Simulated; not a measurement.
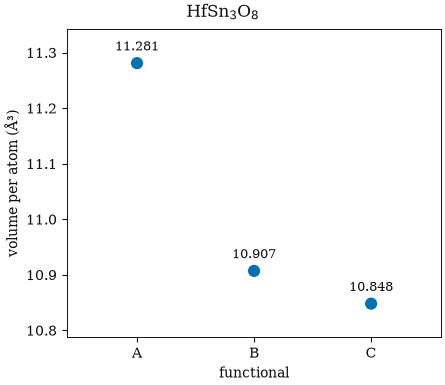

Plotted: volume per atom by functional for HfSn₃O₈. The labels are replaced by letters. In alphabetical order the cases are: PBE; PBEsol; r2SCAN.

Computed with an electronic-structure code: relaxed lattice of one prototype by several density functionals, zero stress, symmetry kept, spin-unpolarised plane waves.

- prototype: cubic fluorite host
- atoms in cell: 12
- periodic directions: 3

Which letter stands for which functional?

A: PBE (11.3 Å³); B: PBEsol (10.9 Å³); C: r2SCAN (10.8 Å³).

Timing: 3 timed runs behind this (inputs of 12 atoms) took 7 to 17 s of wall time each, on one NVIDIA H100 GPU, with 2 threads of AMD EPYC 7R13 (Zen 3). The machines were shared with other jobs. The program was a development build.
